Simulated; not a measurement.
Molecular dynamics of CH₆ClNSi₂ (part 1 of 6)

CH₆ClNSi₂, SMILES C=N[SiH]([SiH3])Cl, computed with RKS r2SCAN-D4/STO-3G.

It belongs to a series of runs on one base structure; here: dynamics from the start.

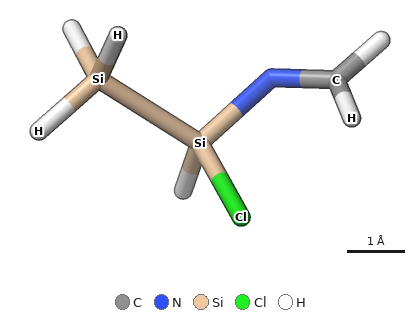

Figure 1. The structure as given in the input (stick view, seen at a tilt). Bond lengths as drawn: Cl–Si 2.13 Å, C–H 1.11 Å, C–N 1.30 Å, H–Si 1.44 to 1.45 Å, N–Si 1.81 Å and Si–Si 2.27 Å.

**Key numbers**

```tsv
quantity	value
outcome	finished
mean temperature over the second half	142 K
trajectory	400 steps, 200 fs
ensemble	nvt_nose_hoover
temperature in the input	200.0 K
time step	0.5 fs
potential energy (last step)	−30549.7940 eV
mean-field energy (last step)	−30549.7203 eV
largest force (length of the vector) (last step)	1.310 eV/Å
hardware	1 thread of Intel Xeon @ 2.70GHz, 189 GiB of memory available, shared host
wall time	18 min
peak memory	0.11 GiB
```

**Remarks**

So short a trajectory is not equilibrated.

**The input**
```yaml
crystal:
  periodic: [false, false, false]
  atoms:
    - { symbol: C, position_ang: [-1.72382, 1.476829, 0.492634] }
    - { symbol: "N", position_ang: [-1.422548, 0.20962, 0.487816] }
    - { symbol: Si, position_ang: [-0.1777, -0.345575, -0.701533] }
    - { symbol: Si, position_ang: [1.609993, -1.212536, 0.387099] }
    - { symbol: Cl, position_ang: [0.434459, 1.237737, -1.988101] }
    - { symbol: H, position_ang: [-2.482191, 1.841524, 1.214219] }
    - { symbol: H, position_ang: [-1.293719, 2.258309, -0.174183] }
    - { symbol: H, position_ang: [-0.852201, -1.303637, -1.560326] }
    - { symbol: H, position_ang: [2.550284, -1.748102, -0.570564] }
    - { symbol: H, position_ang: [2.261394, -0.19405, 1.177488] }
    - { symbol: H, position_ang: [1.161347, -2.277119, 1.256052] }
basis:
  gaussian: { orbitals: STO-3G }
hamiltonian:
  xc: r2scan
  dispersion: d4
md:
  timestep: 0.5
  n_steps: 400
  ensemble: nvt_nose_hoover
  temperature: 200.0
  initial_velocities: maxwell_boltzmann
  seed: 24056
  nose_hoover: { tau: 100.0, chain_length: 5 }
scf:
  lower_state_search: "off"
```

Command:
```bash
dft run input.yaml --threads 1 --pin off --max-ram 2048MiB --backend cpu --events-out ev --progress --plain --runs-dir out
```

**Output**
```
Engine: dft, x86_64-unknown-linux-gnu
Functional definition: r2SCAN
  parameter k0 = 0.174
  parameter k1 = 0.065
  parameter a1 = 4.9479
  exchange = r2scan_x(k0 = k0, k1 = k1, a1 = a1)
  correlation = r2scan_c
these checks for a lower state are left out or cut short: stability, starts, cluster_reference, orbital_swaps, neighbouring_geometries, increment
573 factors; integrals over basis functions are off by at most 8.1e-6 eV
mean field evaluation 1: about -30546.4529 eV, gradient 3.1e1 eV
mean field evaluation 2: about -30540.6685 eV, gradient 5.5e1 eV
mean field evaluation 4: about -30549.9070 eV, gradient 1.7e0 eV
mean field evaluation 8: about -30549.8465 eV, gradient 2.0e-2 eV
mean field -30549.84652308 eV, -1122.6861522936 hartree, gradient 5.2e-6 eV, S^2 0.000000; 0 other end points of the search recorded, 0 dependent functions left out
the calculation of the forces begins
reference -30549.84653012 eV, -1122.6861525522 hartree; 32, 32 occupied and 11, 11 virtual orbitals, 573 factors
md step     0: t =     0.00 fs  T =   200.0 K  F+E_penalty+E_count = -30549.92077659 eV  E_kin = 0.232668 eV  conserved = -30549.68810860 eV  (13 SCF iters)
these checks for a lower state are left out or cut short: stability, starts, cluster_reference, orbital_swaps, neighbouring_geometries, increment
573 factors; integrals over basis functions are off by at most 7.9e-6 eV
mean field evaluation 16: about -30549.9080 eV, gradient 5.0e-1 eV
mean field -30549.83889608 eV, -1122.6858720064 hartree, gradient 1.5e-6 eV, S^2 0.000000; 0 other end points of the search recorded, 0 dependent functions left out
the calculation of the forces begins
reference -30549.83890311 eV, -1122.6858722646 hartree; 32, 32 occupied and 11, 11 virtual orbitals, 573 factors
md step     1: t =     0.50 fs  T =   193.5 K  F+E_penalty+E_count = -30549.91316264 eV  E_kin = 0.225143 eV  conserved = -30549.68802004 eV  (19 SCF iters)
[... from here on the SCF iterations and repeated set-up lines of each step are left out, up to the last step ...]
md step     2: t =     1.00 fs  T =   176.0 K  F+E_penalty+E_count = -30549.89243463 eV  E_kin = 0.204772 eV  conserved = -30549.68766325 eV  (19 SCF iters)
md step     3: t =     1.50 fs  T =   152.3 K  F+E_penalty+E_count = -30549.86435824 eV  E_kin = 0.177221 eV  conserved = -30549.68713967 eV  (19 SCF iters)
md step     4: t =     2.00 fs  T =   129.4 K  F+E_penalty+E_count = -30549.83719940 eV  E_kin = 0.150568 eV  conserved = -30549.68663675 eV  (12 SCF iters)
md step     5: t =     2.50 fs  T =   113.9 K  F+E_penalty+E_count = -30549.81881800 eV  E_kin = 0.132478 eV  conserved = -30549.68635024 eV  (12 SCF iters)
md step     6: t =     3.00 fs  T =   109.4 K  F+E_penalty+E_count = -30549.81368917 eV  E_kin = 0.127324 eV  conserved = -30549.68638316 eV  (12 SCF iters)
md step     7: t =     3.50 fs  T =   115.8 K  F+E_penalty+E_count = -30549.82132948 eV  E_kin = 0.134663 eV  conserved = -30549.68669583 eV  (12 SCF iters)
md step     8: t =     4.00 fs  T =   128.7 K  F+E_penalty+E_count = -30549.83687604 eV  E_kin = 0.149780 eV  conserved = -30549.68713998 eV  (12 SCF iters)
md step     9: t =     4.50 fs  T =   142.6 K  F+E_penalty+E_count = -30549.85334591 eV  E_kin = 0.165868 eV  conserved = -30549.68754030 eV  (19 SCF iters)
md step    10: t =     5.00 fs  T =   151.8 K  F+E_penalty+E_count = -30549.86433769 eV  E_kin = 0.176651 eV  conserved = -30549.68777201 eV  (19 SCF iters)
md step    11: t =     5.50 fs  T =   153.3 K  F+E_penalty+E_count = -30549.86601329 eV  E_kin = 0.178334 eV  conserved = -30549.68779114 eV  (19 SCF iters)
md step    12: t =     6.00 fs  T =   146.4 K  F+E_penalty+E_count = -30549.85784614 eV  E_kin = 0.170359 eV  conserved = -30549.68762624 eV  (19 SCF iters)
md step    13: t =     6.50 fs  T =   133.3 K  F+E_penalty+E_count = -30549.84223527 eV  E_kin = 0.155054 eV  conserved = -30549.68734855 eV  (19 SCF iters)
md step    14: t =     7.00 fs  T =   117.4 K  F+E_penalty+E_count = -30549.82340718 eV  E_kin = 0.136556 eV  conserved = -30549.68704562 eV  (13 SCF iters)
md step    15: t =     7.50 fs  T =   102.7 K  F+E_penalty+E_count = -30549.80604981 eV  E_kin = 0.119475 eV  conserved = -30549.68679603 eV  (13 SCF iters)
md step    16: t =     8.00 fs  T =    92.5 K  F+E_penalty+E_count = -30549.79405527 eV  E_kin = 0.107646 eV  conserved = -30549.68665684 eV  (12 SCF iters)
md step    17: t =     8.50 fs  T =    88.7 K  F+E_penalty+E_count = -30549.78960304 eV  E_kin = 0.103223 eV  conserved = -30549.68665517 eV  (13 SCF iters)
md step    18: t =     9.00 fs  T =    91.3 K  F+E_penalty+E_count = -30549.79272561 eV  E_kin = 0.106247 eV  conserved = -30549.68678398 eV  (12 SCF iters)
md step    19: t =     9.50 fs  T =    98.7 K  F+E_penalty+E_count = -30549.80142968 eV  E_kin = 0.114769 eV  conserved = -30549.68700100 eV  (12 SCF iters)
md step    20: t =    10.00 fs  T =   107.9 K  F+E_penalty+E_count = -30549.81237209 eV  E_kin = 0.125517 eV  conserved = -30549.68723656 eV  (12 SCF iters)
md step    21: t =    10.50 fs  T =   116.0 K  F+E_penalty+E_count = -30549.82195975 eV  E_kin = 0.134977 eV  conserved = -30549.68741187 eV  (19 SCF iters)
md step    22: t =    11.00 fs  T =   120.8 K  F+E_penalty+E_count = -30549.82756525 eV  E_kin = 0.140577 eV  conserved = -30549.68747014 eV  (19 SCF iters)
md step    23: t =    11.50 fs  T =   121.6 K  F+E_penalty+E_count = -30549.82837727 eV  E_kin = 0.141509 eV  conserved = -30549.68740830 eV  (19 SCF iters)
md step    24: t =    12.00 fs  T =   119.3 K  F+E_penalty+E_count = -30549.82542059 eV  E_kin = 0.138734 eV  conserved = -30549.68728536 eV  (19 SCF iters)
md step    25: t =    12.50 fs  T =   115.3 K  F+E_penalty+E_count = -30549.82064909 eV  E_kin = 0.134120 eV  conserved = -30549.68718885 eV  (13 SCF iters)
md step    26: t =    13.00 fs  T =   111.0 K  F+E_penalty+E_count = -30549.81562902 eV  E_kin = 0.129177 eV  conserved = -30549.68717381 eV  (12 SCF iters)
md step    27: t =    13.50 fs  T =   106.8 K  F+E_penalty+E_count = -30549.81071280 eV  E_kin = 0.124275 eV  conserved = -30549.68722148 eV  (12 SCF iters)
md step    28: t =    14.00 fs  T =   102.2 K  F+E_penalty+E_count = -30549.80529082 eV  E_kin = 0.118877 eV  conserved = -30549.68725966 eV  (13 SCF iters)
md step    29: t =    14.50 fs  T =    96.7 K  F+E_penalty+E_count = -30549.79884184 eV  E_kin = 0.112526 eV  conserved = -30549.68722437 eV  (12 SCF iters)
md step    30: t =    15.00 fs  T =    90.9 K  F+E_penalty+E_count = -30549.79188175 eV  E_kin = 0.105742 eV  conserved = -30549.68711040 eV  (12 SCF iters)
md step    31: t =    15.50 fs  T =    86.1 K  F+E_penalty+E_count = -30549.78607546 eV  E_kin = 0.100138 eV  conserved = -30549.68696871 eV  (12 SCF iters)
md step    32: t =    16.00 fs  T =    84.0 K  F+E_penalty+E_count = -30549.78350937 eV  E_kin = 0.097735 eV  conserved = -30549.68686734 eV  (12 SCF iters)
md step    33: t =    16.50 fs  T =    86.0 K  F+E_penalty+E_count = -30549.78568741 eV  E_kin = 0.099996 eV  conserved = -30549.68684856 eV  (12 SCF iters)
md step    34: t =    17.00 fs  T =    92.1 K  F+E_penalty+E_count = -30549.79286654 eV  E_kin = 0.107179 eV  conserved = -30549.68691537 eV  (12 SCF iters)
md step    35: t =    17.50 fs  T =   101.6 K  F+E_penalty+E_count = -30549.80397894 eV  E_kin = 0.118245 eV  conserved = -30549.68704060 eV  (12 SCF iters)
md step    36: t =    18.00 fs  T =   112.8 K  F+E_penalty+E_count = -30549.81701095 eV  E_kin = 0.131220 eV  conserved = -30549.68718952 eV  (13 SCF iters)
md step    37: t =    18.50 fs  T =   123.5 K  F+E_penalty+E_count = -30549.82953196 eV  E_kin = 0.143701 eV  conserved = -30549.68733340 eV  (12 SCF iters)
md step    38: t =    19.00 fs  T =   131.8 K  F+E_penalty+E_count = -30549.83915746 eV  E_kin = 0.153322 eV  conserved = -30549.68745286 eV  (12 SCF iters)
md step    39: t =    19.50 fs  T =   135.9 K  F+E_penalty+E_count = -30549.84389780 eV  E_kin = 0.158108 eV  conserved = -30549.68753048 eV  (19 SCF iters)
md step    40: t =    20.00 fs  T =   134.8 K  F+E_penalty+E_count = -30549.84248454 eV  E_kin = 0.156811 eV  conserved = -30549.68754148 eV  (19 SCF iters)
md step    41: t =    20.50 fs  T =   128.4 K  F+E_penalty+E_count = -30549.83477739 eV  E_kin = 0.149315 eV  conserved = -30549.68745729 eV  (19 SCF iters)
md step    42: t =    21.00 fs  T =   117.8 K  F+E_penalty+E_count = -30549.82220135 eV  E_kin = 0.137056 eV  conserved = -30549.68726083 eV  (12 SCF iters)
md step    43: t =    21.50 fs  T =   105.9 K  F+E_penalty+E_count = -30549.80795401 eV  E_kin = 0.123207 eV  conserved = -30549.68697586 eV  (12 SCF iters)
md step    44: t =    22.00 fs  T =    96.5 K  F+E_penalty+E_count = -30549.79656579 eV  E_kin = 0.112215 eV  conserved = -30549.68668483 eV  (12 SCF iters)
md step    45: t =    22.50 fs  T =    93.3 K  F+E_penalty+E_count = -30549.79258003 eV  E_kin = 0.108504 eV  conserved = -30549.68651055 eV  (12 SCF iters)
md step    46: t =    23.00 fs  T =    98.6 K  F+E_penalty+E_count = -30549.79866571 eV  E_kin = 0.114650 eV  conserved = -30549.68655648 eV  (12 SCF iters)
md step    47: t =    23.50 fs  T =   111.7 K  F+E_penalty+E_count = -30549.81406692 eV  E_kin = 0.129887 eV  conserved = -30549.68683878 eV  (12 SCF iters)
md step    48: t =    24.00 fs  T =   128.9 K  F+E_penalty+E_count = -30549.83438119 eV  E_kin = 0.149915 eV  conserved = -30549.68726480 eV  (12 SCF iters)
md step    49: t =    24.50 fs  T =   144.6 K  F+E_penalty+E_count = -30549.85298497 eV  E_kin = 0.168269 eV  conserved = -30549.68767554 eV  (19 SCF iters)
md step    50: t =    25.00 fs  T =   153.6 K  F+E_penalty+E_count = -30549.86347288 eV  E_kin = 0.178690 eV  conserved = -30549.68792137 eV  (19 SCF iters)
md step    51: t =    25.50 fs  T =   152.5 K  F+E_penalty+E_count = -30549.86198062 eV  E_kin = 0.177384 eV  conserved = -30549.68792022 eV  (19 SCF iters)
md step    52: t =    26.00 fs  T =   141.2 K  F+E_penalty+E_count = -30549.84848848 eV  E_kin = 0.164316 eV  conserved = -30549.68767649 eV  (19 SCF iters)
md step    53: t =    26.50 fs  T =   123.1 K  F+E_penalty+E_count = -30549.82677812 eV  E_kin = 0.143177 eV  conserved = -30549.68727001 eV  (19 SCF iters)
md step    54: t =    27.00 fs  T =   103.3 K  F+E_penalty+E_count = -30549.80320947 eV  E_kin = 0.120199 eV  conserved = -30549.68682307 eV  (12 SCF iters)
md step    55: t =    27.50 fs  T =    87.9 K  F+E_penalty+E_count = -30549.78478386 eV  E_kin = 0.102251 eV  conserved = -30549.68647006 eV  (12 SCF iters)
md step    56: t =    28.00 fs  T =    81.5 K  F+E_penalty+E_count = -30549.77704033 eV  E_kin = 0.094773 eV  conserved = -30549.68631676 eV  (12 SCF iters)
md step    57: t =    28.50 fs  T =    86.1 K  F+E_penalty+E_count = -30549.78238975 eV  E_kin = 0.100144 eV  conserved = -30549.68641052 eV  (12 SCF iters)
md step    58: t =    29.00 fs  T =   100.5 K  F+E_penalty+E_count = -30549.79936595 eV  E_kin = 0.116936 eV  conserved = -30549.68672609 eV  (12 SCF iters)
md step    59: t =    29.50 fs  T =   120.6 K  F+E_penalty+E_count = -30549.82301482 eV  E_kin = 0.140295 eV  conserved = -30549.68717411 eV  (12 SCF iters)
md step    60: t =    30.00 fs  T =   140.4 K  F+E_penalty+E_count = -30549.84629819 eV  E_kin = 0.163317 eV  conserved = -30549.68762598 eV  (19 SCF iters)
md step    61: t =    30.50 fs  T =   153.9 K  F+E_penalty+E_count = -30549.86211501 eV  E_kin = 0.179029 eV  conserved = -30549.68794912 eV  (19 SCF iters)
md step    62: t =    31.00 fs  T =   156.8 K  F+E_penalty+E_count = -30549.86539412 eV  E_kin = 0.182446 eV  conserved = -30549.68804284 eV  (19 SCF iters)
md step    63: t =    31.50 fs  T =   148.0 K  F+E_penalty+E_count = -30549.85467940 eV  E_kin = 0.172136 eV  conserved = -30549.68786911 eV  (19 SCF iters)
md step    64: t =    32.00 fs  T =   129.6 K  F+E_penalty+E_count = -30549.83268209 eV  E_kin = 0.150739 eV  conserved = -30549.68748069 eV  (19 SCF iters)
md step    65: t =    32.50 fs  T =   106.7 K  F+E_penalty+E_count = -30549.80544357 eV  E_kin = 0.124151 eV  conserved = -30549.68701249 eV  (19 SCF iters)
md step    66: t =    33.00 fs  T =    85.5 K  F+E_penalty+E_count = -30549.78024445 eV  E_kin = 0.099486 eV  conserved = -30549.68663115 eV  (12 SCF iters)
md step    67: t =    33.50 fs  T =    71.0 K  F+E_penalty+E_count = -30549.76303199 eV  E_kin = 0.082570 eV  conserved = -30549.68646053 eV  (12 SCF iters)
md step    68: t =    34.00 fs  T =    65.4 K  F+E_penalty+E_count = -30549.75651239 eV  E_kin = 0.076100 eV  conserved = -30549.68652411 eV  (12 SCF iters)
md step    69: t =    34.50 fs  T =    68.1 K  F+E_penalty+E_count = -30549.75975363 eV  E_kin = 0.079230 eV  conserved = -30549.68674856 eV  (12 SCF iters)
md step    70: t =    35.00 fs  T =    76.1 K  F+E_penalty+E_count = -30549.76925595 eV  E_kin = 0.088585 eV  conserved = -30549.68702120 eV  (12 SCF iters)
md step    71: t =    35.50 fs  T =    85.9 K  F+E_penalty+E_count = -30549.78067271 eV  E_kin = 0.099917 eV  conserved = -30549.68724990 eV  (12 SCF iters)
md step    72: t =    36.00 fs  T =    94.2 K  F+E_penalty+E_count = -30549.79027346 eV  E_kin = 0.109540 eV  conserved = -30549.68739056 eV  (13 SCF iters)
md step    73: t =    36.50 fs  T =    98.9 K  F+E_penalty+E_count = -30549.79569975 eV  E_kin = 0.115095 eV  conserved = -30549.68743987 eV  (20 SCF iters)
md step    74: t =    37.00 fs  T =    99.4 K  F+E_penalty+E_count = -30549.79608223 eV  E_kin = 0.115690 eV  conserved = -30549.68741349 eV  (20 SCF iters)
md step    75: t =    37.50 fs  T =    96.0 K  F+E_penalty+E_count = -30549.79182486 eV  E_kin = 0.111704 eV  conserved = -30549.68732909 eV  (13 SCF iters)
md step    76: t =    38.00 fs  T =    89.8 K  F+E_penalty+E_count = -30549.78431010 eV  E_kin = 0.104494 eV  conserved = -30549.68720427 eV  (13 SCF iters)
md step    77: t =    38.50 fs  T =    82.6 K  F+E_penalty+E_count = -30549.77559049 eV  E_kin = 0.096089 eV  conserved = -30549.68706023 eV  (13 SCF iters)
md step    78: t =    39.00 fs  T =    76.3 K  F+E_penalty+E_count = -30549.76800742 eV  E_kin = 0.088798 eV  conserved = -30549.68692902 eV  (13 SCF iters)
md step    79: t =    39.50 fs  T =    72.8 K  F+E_penalty+E_count = -30549.76365993 eV  E_kin = 0.084680 eV  conserved = -30549.68685207 eV  (13 SCF iters)
md step    80: t =    40.00 fs  T =    73.0 K  F+E_penalty+E_count = -30549.76377007 eV  E_kin = 0.084932 eV  conserved = -30549.68686332 eV  (13 SCF iters)
md step    81: t =    40.50 fs  T =    76.9 K  F+E_penalty+E_count = -30549.76818488 eV  E_kin = 0.089403 eV  conserved = -30549.68696733 eV  (12 SCF iters)
md step    82: t =    41.00 fs  T =    83.0 K  F+E_penalty+E_count = -30549.77533979 eV  E_kin = 0.096574 eV  conserved = -30549.68712481 eV  (12 SCF iters)
md step    83: t =    41.50 fs  T =    89.5 K  F+E_penalty+E_count = -30549.78287034 eV  E_kin = 0.104154 eV  conserved = -30549.68726641 eV  (12 SCF iters)
md step    84: t =    42.00 fs  T =    94.6 K  F+E_penalty+E_count = -30549.78866554 eV  E_kin = 0.110094 eV  conserved = -30549.68732785 eV  (13 SCF iters)
md step    85: t =    42.50 fs  T =    97.5 K  F+E_penalty+E_count = -30549.79179236 eV  E_kin = 0.113471 eV  conserved = -30549.68729696 eV  (13 SCF iters)
md step    86: t =    43.00 fs  T =    98.5 K  F+E_penalty+E_count = -30549.79265791 eV  E_kin = 0.114638 eV  conserved = -30549.68722277 eV  (13 SCF iters)
md step    87: t =    43.50 fs  T =    98.5 K  F+E_penalty+E_count = -30549.79227750 eV  E_kin = 0.114533 eV  conserved = -30549.68717870 eV  (13 SCF iters)
md step    88: t =    44.00 fs  T =    97.7 K  F+E_penalty+E_count = -30549.79120061 eV  E_kin = 0.113664 eV  conserved = -30549.68720420 eV  (13 SCF iters)
md step    89: t =    44.50 fs  T =    95.9 K  F+E_penalty+E_count = -30549.78893867 eV  E_kin = 0.111566 eV  conserved = -30549.68727449 eV  (13 SCF iters)
md step    90: t =    45.00 fs  T =    92.1 K  F+E_penalty+E_count = -30549.78433159 eV  E_kin = 0.107141 eV  conserved = -30549.68732287 eV  (12 SCF iters)
md step    91: t =    45.50 fs  T =    85.6 K  F+E_penalty+E_count = -30549.77655281 eV  E_kin = 0.099617 eV  conserved = -30549.68728879 eV  (12 SCF iters)
md step    92: t =    46.00 fs  T =    76.9 K  F+E_penalty+E_count = -30549.76603626 eV  E_kin = 0.089439 eV  conserved = -30549.68715550 eV  (12 SCF iters)
md step    93: t =    46.50 fs  T =    67.5 K  F+E_penalty+E_count = -30549.75475407 eV  E_kin = 0.078541 eV  conserved = -30549.68695561 eV  (12 SCF iters)
md step    94: t =    47.00 fs  T =    60.1 K  F+E_penalty+E_count = -30549.74573627 eV  E_kin = 0.069893 eV  conserved = -30549.68675243 eV  (12 SCF iters)
md step    95: t =    47.50 fs  T =    57.2 K  F+E_penalty+E_count = -30549.74210027 eV  E_kin = 0.066551 eV  conserved = -30549.68661321 eV  (12 SCF iters)
md step    96: t =    48.00 fs  T =    60.7 K  F+E_penalty+E_count = -30549.74599394 eV  E_kin = 0.070628 eV  conserved = -30549.68658889 eV  (12 SCF iters)
md step    97: t =    48.50 fs  T =    70.9 K  F+E_penalty+E_count = -30549.75778908 eV  E_kin = 0.082492 eV  conserved = -30549.68670027 eV  (12 SCF iters)
md step    98: t =    49.00 fs  T =    86.3 K  F+E_penalty+E_count = -30549.77573972 eV  E_kin = 0.100428 eV  conserved = -30549.68693395 eV  (13 SCF iters)
md step    99: t =    49.50 fs  T =   103.9 K  F+E_penalty+E_count = -30549.79619154 eV  E_kin = 0.120839 eV  conserved = -30549.68724259 eV  (13 SCF iters)
md step   100: t =    50.00 fs  T =   119.5 K  F+E_penalty+E_count = -30549.81433439 eV  E_kin = 0.138992 eV  conserved = -30549.68755118 eV  (19 SCF iters)
md step   101: t =    50.50 fs  T =   129.1 K  F+E_penalty+E_count = -30549.82539119 eV  E_kin = 0.150186 eV  conserved = -30549.68777159 eV  (19 SCF iters)
md step   102: t =    51.00 fs  T =   129.9 K  F+E_penalty+E_count = -30549.82601582 eV  E_kin = 0.151137 eV  conserved = -30549.68782210 eV  (19 SCF iters)
md step   103: t =    51.50 fs  T =   121.4 K  F+E_penalty+E_count = -30549.81555447 eV  E_kin = 0.141207 eV  conserved = -30549.68765836 eV  (19 SCF iters)
md step   104: t =    52.00 fs  T =   105.8 K  F+E_penalty+E_count = -30549.79670513 eV  E_kin = 0.123050 eV  conserved = -30549.68730193 eV  (19 SCF iters)
md step   105: t =    52.50 fs  T =    87.9 K  F+E_penalty+E_count = -30549.77512998 eV  E_kin = 0.102211 eV  conserved = -30549.68685490 eV  (19 SCF iters)
md step   106: t =    53.00 fs  T =    73.5 K  F+E_penalty+E_count = -30549.75783532 eV  E_kin = 0.085538 eV  conserved = -30549.68647774 eV  (12 SCF iters)
md step   107: t =    53.50 fs  T =    67.7 K  F+E_penalty+E_count = -30549.75069432 eV  E_kin = 0.078767 eV  conserved = -30549.68632421 eV  (12 SCF iters)
md step   108: t =    54.00 fs  T =    72.4 K  F+E_penalty+E_count = -30549.75609261 eV  E_kin = 0.084243 eV  conserved = -30549.68646453 eV  (12 SCF iters)
md step   109: t =    54.50 fs  T =    85.8 K  F+E_penalty+E_count = -30549.77185149 eV  E_kin = 0.099872 eV  conserved = -30549.68684418 eV  (12 SCF iters)
md step   110: t =    55.00 fs  T =   103.1 K  F+E_penalty+E_count = -30549.79204319 eV  E_kin = 0.119899 eV  conserved = -30549.68730998 eV  (13 SCF iters)
md step   111: t =    55.50 fs  T =   117.9 K  F+E_penalty+E_count = -30549.80931417 eV  E_kin = 0.137148 eV  conserved = -30549.68768744 eV  (13 SCF iters)
md step   112: t =    56.00 fs  T =   125.2 K  F+E_penalty+E_count = -30549.81758202 eV  E_kin = 0.145643 eV  conserved = -30549.68785480 eV  (20 SCF iters)
md step   113: t =    56.50 fs  T =   122.5 K  F+E_penalty+E_count = -30549.81397195 eV  E_kin = 0.142516 eV  conserved = -30549.68777810 eV  (20 SCF iters)
md step   114: t =    57.00 fs  T =   110.6 K  F+E_penalty+E_count = -30549.79942280 eV  E_kin = 0.128627 eV  conserved = -30549.68750278 eV  (20 SCF iters)
md step   115: t =    57.50 fs  T =    92.8 K  F+E_penalty+E_count = -30549.77804389 eV  E_kin = 0.107968 eV  conserved = -30549.68712207 eV  (13 SCF iters)
```
